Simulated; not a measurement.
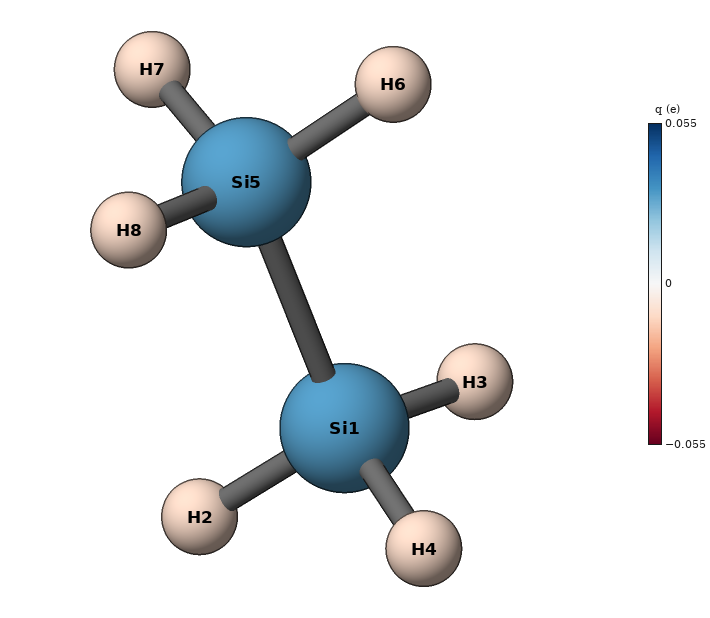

Atoms are coloured by their Mulliken charges. The computed structure is the end point of a PBE0-D4/def2-TZVP optimisation. Level of theory: RKS PBE0-D4/def2-TZVP.

Give the Mulliken charges atom by atom.

```json
{"atom": "Si1", "value (e)": "0.03"}
{"atom": "H2", "value (e)": "−0.01"}
{"atom": "H3", "value (e)": "−0.01"}
{"atom": "H4", "value (e)": "−0.01"}
{"atom": "Si5", "value (e)": "0.03"}
{"atom": "H6", "value (e)": "−0.01"}
{"atom": "H7", "value (e)": "−0.01"}
{"atom": "H8", "value (e)": "−0.01"}
```

Mulliken values depend strongly on the basis set and can even reverse the polarity of a bond.

A run of the PBE0-D4/def2-TZVP vibrational analysis behind this (8 atoms in its input) took 22 s of wall time on 4 threads of Arm Neoverse V2. The host was shared, and the program was a development build.
